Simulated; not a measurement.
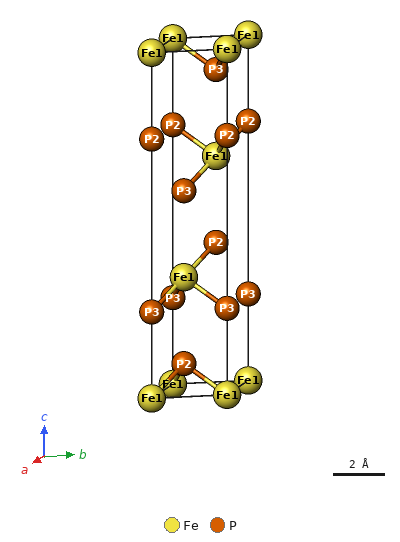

Fig. 1: The starting structure (ball-and-stick view of the cell 3 times as large as that of the calculation, set on its symmetry axes, seen slightly off an axis; atoms are numbered from 1 in the order of the input). Near neighbours in the crystal (not all of them lie inside the picture): Fe has 6 P at 2.13 Å; P has 3 Fe at 2.13 Å.

**FeP₂: geometry relaxation (part 1 of 2)**

FeP₂ (3 atoms in the cell), computed with DFT PBE, scalar-relativistic, plane waves, PAW, no spin polarisation.

The structure was made by swapping elements on the sites of another compound; it need not be a known phase. It belongs to a series of runs on one base structure; here: cadmium chloride type (R-3m, No. 166). Figures and captions count atoms from 1; the log counts them from 0 in places.

**Log**
```
basis.fft_grid_basis auto: the FFT boxes are laid along the combinations [[1, 0, -1], [0, 1, -1], [0, 0, 1]] of the cell's own vectors, 3.081, 3.081 and 4.981 Å long. The dense box has 24×24×36 points. Along the cell's own vectors, as sized, it would have 36×36×36, 2.25 times as many. Of the 12 symmetry operations that the crystal satisfies within crystal.symmetry.tolerance (time reversal apart; of a slab, those that keep its plane) the dense box along the cell's own vectors carries 12, and the one as laid loses 8 of those. basis.fft_grid_basis: typed keeps the cell's own vectors: state it where this run's energies or levels are differenced outside the engine with another run's, or held beside a run that keeps those vectors.
Engine: dft, x86_64-unknown-linux-gnu
Pseudopotentials: kind: paw
Pseudopotential: Fe, paw, valence charge 16, recommended cutoff 420 eV (normal), Fe.paw
Pseudopotential: P, paw, valence charge 5, recommended cutoff 420 eV (normal), P.paw
Functional definition: PBE
  parameter kappa = 0.804
  parameter beta = 0.06672455060314922
  exchange = pbe_x(kappa = kappa, mu = beta*pi^2/3)
  correlation = pbe_c(beta = beta)
Crystal: 3 atoms, lattice volume = 38.255 Å³
Basis set: ecut = 420 eV, 729 PW (Γ), FFT grids on a1−a3, a2−a3, a3, exchange–correlation on 48×48×72 points (8 copies of the dense FFT grid, shifted against one another)
Bands: 17, of which v1, the nominal top of the filled ones, is band 13 counted from 1 (12 counted from 0)
Symmetry: 12 space group operations
Space group: R-3m (ITA 166), of the structure as read, at distance tolerance 3.4e-5 Å
k-points: 32 of 216
Non-local potential: Fe, projectors of the file, l = 0: 3, l = 1: 2, l = 2: 3, l = 3: 1
Non-local potential: P, projectors of the file, l = 0: 2, l = 1: 2, l = 2: 2
PAW form: soft (Blöchl's): semilocal exchange-correlation on the pseudo side does not see the compensation charge
PAW one-centre angular grid: Fe, 590 points (default); XC on 64 Gauss nodes
PAW one-centre angular grid: P, 110 points (default); XC on 64 Gauss nodes
Initial density: superposition of atomic densities (neutral atoms: chi_scale 0, normalization atom), corrected by the library's trained network
Initial wavefunctions: pseudopotential atomic-orbital guess
Functional: x = pbe(κ = 0.804, μ = 0.2195149727645171), c = pbe(β = 0.06672455060314922)
SCF iter   1: F=—  HF=-5990.507819 eV  |F-HF|=—  |Δ(HF+E_count)|=         —  Δρ=1.87e-2  dr2=1.44e-1  ethr=1.77e-3  ⟨swp⟩=5.1  Hψ=2826  notcnv=0
preconditioner: auto → Kerker (q_TF=auto, 2.558 Å⁻¹)  [metal: Δε(μ)=0.049 eV  Ē_g=7.439 eV  σ=0.100 eV  W_gap=0.27  n_scr=14 (ndim 8)  ℏωp=25.5 eV  f_vac=0.000  D(μ)=2.32/eV (n_scr^D=28)]
SCF iter   2: F=—  HF=-5990.496942 eV  |F-HF|=—  |Δ(HF+E_count)|=   1.09e-2  Δρ=8.52e-3  dr2=3.75e-2  ethr=5.55e-4  ⟨swp⟩=1.4  Hψ=815  notcnv=0  defer=5
SCF iter   3: F=—  HF=-5990.493540 eV  |F-HF|=—  |Δ(HF+E_count)|=   3.40e-3  Δρ=9.94e-4  dr2=9.02e-4  ethr=1.44e-4  ⟨swp⟩=1.0  Hψ=536  notcnv=0  defer=5
SCF iter   4: F=—  HF=-5990.493513 eV  |F-HF|=—  |Δ(HF+E_count)|=   2.76e-5  Δρ=3.11e-4  dr2=2.10e-5  ethr=3.47e-6  ⟨swp⟩=2.2  Hψ=664  notcnv=0  defer=5
SCF iter   5: F=—  HF=-5990.493499 eV  |F-HF|=—  |Δ(HF+E_count)|=   1.38e-5  Δρ=6.35e-5  dr2=1.31e-6  ethr=8.09e-8  ⟨swp⟩=2.2  Hψ=783  notcnv=0  defer=5
SCF iter   6: F=—  HF=-5990.493499 eV  |F-HF|=—  |Δ(HF+E_count)|=   6.40e-8  Δρ=4.40e-5  dr2=7.02e-7  ethr=3.85e-10  ⟨swp⟩=7.2  Hψ=2850  notcnv=0
SCF iter   7: F=-5990.493499 eV  HF=-5990.493499 eV  |F-HF|=2.35e-8  |Δ(HF+E_count)|=   4.52e-8  Δρ=1.02e-5  dr2=3.41e-8  ethr=3.85e-10  ⟨swp⟩=3.4  Hψ=2138  notcnv=0
SCF 1 converged in 7 iterations: F = -5990.493499 eV  dr2 = 3.41e-8
  greatest PAW one-centre occupation: 1.001 electrons in one spin orbital (limit 2), on the Fe atom at site 0 (counted from 0), in its partial waves of l = 1
relax step   1: F+E_penalty+E_count = -5990.49349888 eV  Δ(F+E_penalty+E_count) = +0.000e0 eV  max|allowed force component| = 2.091e0 eV/Å  Δτ_max = 0.0000 Å  P = +32.637 GPa  Ω = 38.255 Å³  (7 SCF iters, dr2 threshold 1.00e-7 eV, accepted)
Crystal: 3 atoms, lattice volume = 43.119 Å³
Basis set: ecut = 420 eV, 881 PW (Γ), FFT grids on a1−a3, a2−a3, a3, exchange–correlation on 48×48×72 points (8 copies of the dense FFT grid, shifted against one another)
Initial density: handed on by an earlier stage of this run
Initial wavefunctions: those handed on with the density
SCF iter   1: F=—  HF=-5991.119175 eV  |F-HF|=—  |Δ(HF+E_count)|=         —  Δρ=3.32e-2  dr2=8.80e-1  ethr=3.10e-3  ⟨swp⟩=6.5  Hψ=3003  notcnv=0
preconditioner: auto → Kerker (q_TF=auto, 2.508 Å⁻¹)  [metal: Δε(μ)=0.016 eV  Ē_g=6.773 eV  σ=0.100 eV  W_gap=0.09  n_scr=14 (ndim 8)  ℏωp=24.0 eV  f_vac=0.001  D(μ)=3.13/eV (n_scr^D=28)]
SCF iter   2: F=—  HF=-5991.067941 eV  |F-HF|=—  |Δ(HF+E_count)|=   5.12e-2  Δρ=1.73e-2  dr2=2.88e-1  ethr=3.10e-3  ⟨swp⟩=1.3  Hψ=812  notcnv=0  defer=2
SCF iter   3: F=—  HF=-5991.037822 eV  |F-HF|=—  |Δ(HF+E_count)|=   3.01e-2  Δρ=3.22e-3  dr2=8.96e-3  ethr=1.11e-3  ⟨swp⟩=2.0  Hψ=645  notcnv=0  defer=7
SCF iter   4: F=—  HF=-5991.037666 eV  |F-HF|=—  |Δ(HF+E_count)|=   1.55e-4  Δρ=1.48e-3  dr2=8.71e-4  ethr=3.44e-5  ⟨swp⟩=1.9  Hψ=644  notcnv=0  defer=7
SCF iter   5: F=—  HF=-5991.037795 eV  |F-HF|=—  |Δ(HF+E_count)|=   1.28e-4  Δρ=3.25e-4  dr2=5.66e-5  ethr=3.35e-6  ⟨swp⟩=2.0  Hψ=717  notcnv=0  defer=7
SCF iter   6: F=—  HF=-5991.037821 eV  |F-HF|=—  |Δ(HF+E_count)|=   2.62e-5  Δρ=1.15e-4  dr2=4.44e-6  ethr=2.18e-7  ⟨swp⟩=2.2  Hψ=823  notcnv=0  defer=8
SCF iter   7: F=—  HF=-5991.037824 eV  |F-HF|=—  |Δ(HF+E_count)|=   3.25e-6  Δρ=4.86e-5  dr2=5.57e-7  ethr=1.71e-8  ⟨swp⟩=2.0  Hψ=881  notcnv=0  defer=8
SCF iter   8: F=-5991.037824 eV  HF=-5991.037824 eV  |F-HF|=1.69e-8  |Δ(HF+E_count)|=   1.66e-7  Δρ=8.14e-6  dr2=2.81e-8  ethr=1.15e-9  ⟨swp⟩=6.3  Hψ=2555  notcnv=0
SCF 2 converged in 8 iterations: F = -5991.037824 eV  dr2 = 2.81e-8
[... from here on the iterations of each SCF are left out, up to the last one ...]
relax step   2: F+E_penalty+E_count = -5991.03782433 eV  Δ(F+E_penalty+E_count) = -5.443e-1 eV  max|allowed force component| = 7.279e-1 eV/Å  Δτ_max = 0.0259 Å  P = +10.320 GPa  Ω = 43.119 Å³  energy of the carried Pulay correction = -2.165e-3 eV  (8 SCF iters, dr2 threshold 3.00e-7 eV, accepted)
Crystal: 3 atoms, lattice volume = 45.464 Å³
Basis set: ecut = 420 eV, 887 PW (Γ), FFT grids on a1−a3, a2−a3, a3, exchange–correlation on 48×48×72 points (8 copies of the dense FFT grid, shifted against one another)
preconditioner: auto → Kerker (q_TF=auto, 2.486 Å⁻¹)  [metal: Δε(μ)=0.040 eV  Ē_g=6.490 eV  σ=0.100 eV  W_gap=0.22  n_scr=14 (ndim 8)  ℏωp=23.4 eV  f_vac=0.000  D(μ)=2.86/eV (n_scr^D=28)]
SCF 3 converged in 7 iterations: F = -5991.126291 eV  dr2 = 2.14e-8
relax step   3: F+E_penalty+E_count = -5991.12629146 eV  Δ(F+E_penalty+E_count) = -8.847e-2 eV  max|allowed force component| = 8.845e-2 eV/Å  Δτ_max = 0.0005 Å  P = +1.986 GPa  Ω = 45.464 Å³  energy of the carried Pulay correction = -3.119e-3 eV  (7 SCF iters, dr2 threshold 3.00e-7 eV, accepted)
Crystal: 3 atoms, lattice volume = 46.187 Å³
Basis set: ecut = 420 eV, 923 PW (Γ), FFT grids on a1−a3, a2−a3, a3, exchange–correlation on 48×48×72 points (8 copies of the dense FFT grid, shifted against one another)
preconditioner: auto → none  [insulator: Δε(μ)=0.114 eV  Ē_g=6.420 eV  σ=0.100 eV  W_gap=0.57  n_scr=14 (ndim 8)  ℏωp=23.2 eV  f_vac=0.000  D(μ)=2.17/eV (n_scr^D=22)  ε∞_Penn≈14.0]
SCF 4 converged in 6 iterations: F = -5991.135055 eV  dr2 = 1.00e-8
relax step   4: F+E_penalty+E_count = -5991.13505519 eV  Δ(F+E_penalty+E_count) = -8.764e-3 eV  max|allowed force component| = 1.059e-1 eV/Å  Δτ_max = 0.0028 Å  P = -0.154 GPa  Ω = 46.187 Å³  energy of the carried Pulay correction = -3.403e-3 eV  (6 SCF iters, dr2 threshold 3.00e-7 eV, accepted)
Crystal: 3 atoms, lattice volume = 47.751 Å³
Basis set: ecut = 420 eV, 941 PW (Γ), FFT grids on a1−a3, a2−a3, a3, exchange–correlation on 48×48×72 points (8 copies of the dense FFT grid, shifted against one another)
preconditioner: auto → Kerker (q_TF=auto, 2.465 Å⁻¹)  [metal: Δε(μ)=0.049 eV  Ē_g=6.293 eV  σ=0.100 eV  W_gap=0.27  n_scr=14 (ndim 8)  ℏωp=22.8 eV  f_vac=0.003  D(μ)=3.49/eV (n_scr^D=28)]
SCF 5 converged in 7 iterations: F = -5991.157649 eV  dr2 = 2.69e-8
relax step   5: F+E_penalty+E_count = -5991.15764901 eV  Δ(F+E_penalty+E_count) = -2.259e-2 eV  max|allowed force component| = 4.342e-1 eV/Å  Δτ_max = 0.0222 Å  P = -4.259 GPa  Ω = 47.751 Å³  energy of the carried Pulay correction = -4.000e-3 eV  (7 SCF iters, dr2 threshold 3.00e-7 eV, accepted)
Crystal: 3 atoms, lattice volume = 48.395 Å³
Basis set: ecut = 420 eV, 963 PW (Γ), FFT grids on a1−a3, a2−a3, a3, exchange–correlation on 48×48×72 points (8 copies of the dense FFT grid, shifted against one another)
preconditioner: auto → Kerker (q_TF=auto, 2.460 Å⁻¹)  [metal: Δε(μ)=0.014 eV  Ē_g=6.302 eV  σ=0.100 eV  W_gap=0.08  n_scr=14 (ndim 8)  ℏωp=22.6 eV  f_vac=0.005  D(μ)=4.19/eV (n_scr^D=52)]
SCF 6 converged in 7 iterations: F = -5991.251153 eV  dr2 = 4.37e-8
relax step   6: F+E_penalty+E_count = -5991.25115307 eV  Δ(F+E_penalty+E_count) = -9.350e-2 eV  max|allowed force component| = 7.208e-1 eV/Å  Δτ_max = 0.0287 Å  P = -7.891 GPa  Ω = 48.395 Å³  energy of the carried Pulay correction = -4.240e-3 eV  (7 SCF iters, dr2 threshold 3.00e-7 eV, accepted)
Crystal: 3 atoms, lattice volume = 47.789 Å³
Basis set: ecut = 420 eV, 915 PW (Γ), FFT grids on a1−a3, a2−a3, a3, exchange–correlation on 48×48×72 points (8 copies of the dense FFT grid, shifted against one another)
preconditioner: auto → Kerker (q_TF=auto, 2.465 Å⁻¹)  [metal: Δε(μ)=0.046 eV  Ē_g=6.419 eV  σ=0.100 eV  W_gap=0.25  n_scr=14 (ndim 8)  ℏωp=22.8 eV  f_vac=0.006  D(μ)=3.75/eV (n_scr^D=34)]
SCF 7 converged in 8 iterations: F = -5991.380938 eV  dr2 = 3.28e-8
relax step   7: F+E_penalty+E_count = -5991.38093805 eV  Δ(F+E_penalty+E_count) = -1.298e-1 eV  max|allowed force component| = 6.332e-1 eV/Å  Δτ_max = 0.0207 Å  P = -9.727 GPa  Ω = 47.789 Å³  energy of the carried Pulay correction = -4.014e-3 eV  (8 SCF iters, dr2 threshold 3.00e-7 eV, accepted)
Crystal: 3 atoms, lattice volume = 45.228 Å³
Basis set: ecut = 420 eV, 907 PW (Γ), FFT grids on a1−a3, a2−a3, a3, exchange–correlation on 48×48×72 points (8 copies of the dense FFT grid, shifted against one another)
preconditioner: auto → Kerker (q_TF=auto, 2.488 Å⁻¹)  [metal: Δε(μ)=0.014 eV  Ē_g=6.741 eV  σ=0.100 eV  W_gap=0.08  n_scr=14 (ndim 8)  ℏωp=23.4 eV  f_vac=0.003  D(μ)=3.23/eV (n_scr^D=34)]
SCF 8 converged in 8 iterations: F = -5991.557227 eV  dr2 = 1.87e-7
relax step   8: F+E_penalty+E_count = -5991.55722727 eV  Δ(F+E_penalty+E_count) = -1.763e-1 eV  max|allowed force component| = 2.486e-1 eV/Å  Δτ_max = 0.0039 Å  P = -6.118 GPa  Ω = 45.228 Å³  energy of the carried Pulay correction = -3.026e-3 eV  (8 SCF iters, dr2 threshold 3.00e-7 eV, accepted)
Crystal: 3 atoms, lattice volume = 43.182 Å³
Basis set: ecut = 420 eV, 841 PW (Γ), FFT grids on a1−a3, a2−a3, a3, exchange–correlation on 48×48×72 points (8 copies of the dense FFT grid, shifted against one another)
preconditioner: auto → Kerker (q_TF=auto, 2.507 Å⁻¹)  [metal: Δε(μ)=0.011 eV  Ē_g=6.994 eV  σ=0.100 eV  W_gap=0.06  n_scr=14 (ndim 8)  ℏωp=24.0 eV  f_vac=0.002  D(μ)=3.20/eV (n_scr^D=34)]
SCF 9 converged in 8 iterations: F = -5991.724778 eV  dr2 = 7.31e-8
relax step   9: F+E_penalty+E_count = -5991.72477809 eV  Δ(F+E_penalty+E_count) = -1.676e-1 eV  max|allowed force component| = 2.266e-1 eV/Å  Δτ_max = 0.0143 Å  P = -5.380 GPa  Ω = 43.182 Å³  energy of the carried Pulay correction = -2.191e-3 eV  (8 SCF iters, dr2 threshold 3.00e-7 eV, accepted)
Crystal: 3 atoms, lattice volume = 40.635 Å³
Basis set: ecut = 420 eV, 751 PW (Γ), FFT grids on a1−a3, a2−a3, a3, exchange–correlation on 48×48×72 points (8 copies of the dense FFT grid, shifted against one another)
preconditioner: auto → none  [insulator: Δε(μ)=0.157 eV  Ē_g=7.363 eV  σ=0.100 eV  W_gap=0.68  n_scr=14 (ndim 8)  ℏωp=24.7 eV  f_vac=0.000  D(μ)=1.28/eV (n_scr^D=14)  ε∞_Penn≈12.3]
SCF 10 converged in 6 iterations: F = -5991.956354 eV  dr2 = 9.40e-8
relax step  10: F+E_penalty+E_count = -5991.95635444 eV  Δ(F+E_penalty+E_count) = -2.316e-1 eV  max|allowed force component| = 7.445e-1 eV/Å  Δτ_max = 0.0233 Å  P = -1.883 GPa  Ω = 40.635 Å³  energy of the carried Pulay correction = -1.092e-3 eV  (6 SCF iters, dr2 threshold 3.00e-7 eV, accepted)
Crystal: 3 atoms, lattice volume = 38.392 Å³
Basis set: ecut = 420 eV, 725 PW (Γ), FFT grids on a1−a3, a2−a3, a3, exchange–correlation on 48×48×72 points (8 copies of the dense FFT grid, shifted against one another)
preconditioner: auto → Kerker (q_TF=auto, 2.557 Å⁻¹)  [metal: Δε(μ)=0.142 eV  Ē_g=7.728 eV  σ=0.100 eV  W_gap=0.48  n_scr=14 (ndim 8)  ℏωp=25.4 eV  f_vac=0.000  D(μ)=1.18/eV (n_scr^D=14)]
SCF 11 converged in 7 iterations: F = -5992.179179 eV  dr2 = 1.09e-7
relax step  11: F+E_penalty+E_count = -5992.17917893 eV  Δ(F+E_penalty+E_count) = -2.228e-1 eV  max|allowed force component| = 9.550e-1 eV/Å  Δτ_max = 0.0321 Å  P = +1.976 GPa  Ω = 38.392 Å³  energy of the carried Pulay correction = -6.474e-5 eV  (7 SCF iters, dr2 threshold 3.00e-7 eV, accepted)
Crystal: 3 atoms, lattice volume = 36.591 Å³
Basis set: ecut = 420 eV, 707 PW (Γ), FFT grids on a1−a3, a2−a3, a3, exchange–correlation on 48×48×72 points (8 copies of the dense FFT grid, shifted against one another)
preconditioner: auto → none  [insulator: Δε(μ)=0.211 eV  Ē_g=8.071 eV  σ=0.100 eV  W_gap=0.84  n_scr=14 (ndim 8)  ℏωp=26.0 eV  f_vac=0.000  D(μ)=0.49/eV (n_scr^D=0)  ε∞_Penn≈11.4]
SCF 12 converged in 6 iterations: F = -5992.349484 eV  dr2 = 2.51e-8
relax step  12: F+E_penalty+E_count = -5992.34948425 eV  Δ(F+E_penalty+E_count) = -1.703e-1 eV  max|allowed force component| = 5.354e-1 eV/Å  Δτ_max = 0.0705 Å  P = +5.399 GPa  Ω = 36.591 Å³  energy of the carried Pulay correction = +8.052e-4 eV  (6 SCF iters, dr2 threshold 3.00e-7 eV, accepted)
Crystal: 3 atoms, lattice volume = 36.630 Å³
preconditioner: auto → none  [insulator: Δε(μ)=0.232 eV  Ē_g=8.041 eV  σ=0.100 eV  W_gap=0.80  n_scr=14 (ndim 8)  ℏωp=26.0 eV  f_vac=0.001  D(μ)=0.28/eV (n_scr^D=0)  ε∞_Penn≈11.5]
SCF 13 converged in 6 iterations: F = -5992.369449 eV  dr2 = 6.00e-10
relax step  13: F+E_penalty+E_count = -5992.36944948 eV  Δ(F+E_penalty+E_count) = -1.997e-2 eV  max|allowed force component| = 1.819e-1 eV/Å  Δτ_max = 0.0517 Å  P = +5.198 GPa  Ω = 36.630 Å³  energy of the carried Pulay correction = +7.857e-4 eV  (6 SCF iters, dr2 threshold 3.00e-7 eV, accepted)
Crystal: 3 atoms, lattice volume = 38.189 Å³
Basis set: ecut = 420 eV, 761 PW (Γ), FFT grids on a1−a3, a2−a3, a3, exchange–correlation on 48×48×72 points (8 copies of the dense FFT grid, shifted against one another)
preconditioner: auto → none  [insulator: Δε(μ)=0.252 eV  Ē_g=7.750 eV  σ=0.100 eV  W_gap=0.86  n_scr=14 (ndim 8)  ℏωp=25.5 eV  f_vac=0.006  D(μ)=0.33/eV (n_scr^D=0)  ε∞_Penn≈11.8]
SCF 14 converged in 6 iterations: F = -5992.366910 eV  dr2 = 3.54e-9
relax step  14: F+E_penalty+E_count = -5992.36690955 eV  Δ(F+E_penalty+E_count) = +2.540e-3 eV  max|allowed force component| = 7.754e-2 eV/Å  Δτ_max = 0.0131 Å  P = -4.874 GPa  Ω = 38.189 Å³  energy of the carried Pulay correction = +3.120e-5 eV  (6 SCF iters, dr2 threshold 3.00e-7 eV, rejected (line search))
Crystal: 3 atoms, lattice volume = 37.387 Å³
Basis set: ecut = 420 eV, 737 PW (Γ), FFT grids on a1−a3, a2−a3, a3, exchange–correlation on 48×48×72 points (8 copies of the dense FFT grid, shifted against one another)
preconditioner: auto → none  [insulator: Δε(μ)=0.263 eV  Ē_g=7.901 eV  σ=0.100 eV  W_gap=0.87  n_scr=14 (ndim 8)  ℏωp=25.8 eV  f_vac=0.001  D(μ)=0.29/eV (n_scr^D=0)  ε∞_Penn≈11.6]
SCF 15 converged in 7 iterations: F = -5992.386232 eV  dr2 = 3.90e-11
relax step  15: F+E_penalty+E_count = -5992.38623185 eV  Δ(F+E_penalty+E_count) = -1.678e-2 eV  max|allowed force component| = 8.815e-4 eV/Å  Δτ_max = 0.0147 Å  P = +0.224 GPa  Ω = 37.387 Å³  energy of the carried Pulay correction = +4.153e-4 eV  (7 SCF iters, accepted)
Basis set: ecut = 420 eV, 737 PW (Γ), FFT grids on a1−a3, a2−a3, a3, exchange–correlation on 50×50×54 points (8 copies of the dense FFT grid, shifted against one another)
Initial wavefunctions: pseudopotential atomic-orbital guess (no wavefunctions were taken with the density)
preconditioner: auto → none  [insulator: Δε(μ)=0.277 eV  Ē_g=7.901 eV  σ=0.100 eV  W_gap=0.89  n_scr=14 (ndim 8)  ℏωp=25.8 eV  f_vac=0.002  D(μ)=0.30/eV (n_scr^D=0)  ε∞_Penn≈11.6]
SCF 16 converged in 6 iterations: F = -5992.529557 eV  dr2 = 2.95e-10
relax step  16: F+E_penalty+E_count = -5992.52955674 eV  Δ(F+E_penalty+E_count) = -1.433e-1 eV  max|allowed force component| = 2.283e-2 eV/Å  Δτ_max = 0.0000 Å  P = +4.958 GPa  Ω = 37.387 Å³  stress off target by 7.28e0 GPa  SCF on the basis re-selected at this cell (its energy is not comparable with the rows above)  (6 SCF iters)
basis re-selected at this cell: Δ(F+E_penalty+E_count) = -1.433e-1 eV, ΔP = +4.734 GPa vs the last step (what re-selecting the basis moved, of the pressure what is left beyond the Pulay correction that the steps carried, after the strain that the cell walked since its last selection, with what the two solves' SCF thresholds leave and, on support functions, any second-order correction that the steps lacked; it is no measure of the basis error at this ecutwfc). The dense FFT grid was sized anew with the basis: this SCF ran on 25×25×27 points, the steps before it on 24×24×36, so part of this shift can come from that change (see relax.cell in the input reference). This SCF's stress stands 7.28e0 GPa from its target on what of the cell is left free (relax.cell.stress_tol is 4.00e-1 GPa) and its largest allowed force component is 2.28e-2 eV/Å (relax.f_tol is 4.00e-2 eV/Å): not within both, so this SCF does not close the relaxation
Crystal: 3 atoms, lattice volume = 38.192 Å³
Basis set: ecut = 420 eV, 749 PW (Γ), FFT grids on a1−a3, a2−a3, a3, exchange–correlation on 50×50×54 points (8 copies of the dense FFT grid, shifted against one another)
preconditioner: auto → Kerker (q_TF=auto, 2.559 Å⁻¹)  [metal: Δε(μ)=0.120 eV  Ē_g=7.770 eV  σ=0.100 eV  W_gap=0.48  n_scr=14 (ndim 8)  ℏωp=25.5 eV  f_vac=0.005  D(μ)=0.74/eV (n_scr^D=0)]
preconditioner: auto → none  [insulator: Δε(μ)=0.123 eV  Ē_g=7.772 eV  σ=0.100 eV  W_gap=0.52  n_scr=14 (ndim 8)  ℏωp=25.5 eV  f_vac=0.004  D(μ)=0.80/eV (n_scr^D=0)  ε∞_Penn≈11.8]
SCF 17 converged in 6 iterations: F = -5992.564847 eV  dr2 = 2.39e-7
relax step  17: F+E_penalty+E_count = -5992.56484670 eV  Δ(F+E_penalty+E_count) = -3.529e-2 eV  max|allowed force component| = 5.702e-2 eV/Å  Δτ_max = 0.0419 Å  P = +1.109 GPa  Ω = 38.192 Å³  energy of the carried Pulay correction = -2.856e-4 eV  (6 SCF iters, dr2 threshold 3.00e-7 eV, accepted)
Crystal: 3 atoms, lattice volume = 38.423 Å³
preconditioner: auto → none  [insulator: Δε(μ)=0.125 eV  Ē_g=7.732 eV  σ=0.100 eV  W_gap=0.59  n_scr=14 (ndim 8)  ℏωp=25.4 eV  f_vac=0.004  D(μ)=0.97/eV (n_scr^D=8)  ε∞_Penn≈11.8]
SCF 18 converged in 6 iterations: F = -5992.567100 eV  dr2 = 1.39e-10
```

The PBE cell relaxation behind this (3 atoms in its input) needed 19 s of wall time on one thread of Intel Xeon 6975P-C (Granite Rapids), with a peak memory of 0.38 GiB. The command was `dft run input.yaml --threads 1 --pin off --max-ram 2560MiB --backend cpu --events-out ev --progress --plain --runs-dir out`. The host was shared, and the program was a development build.
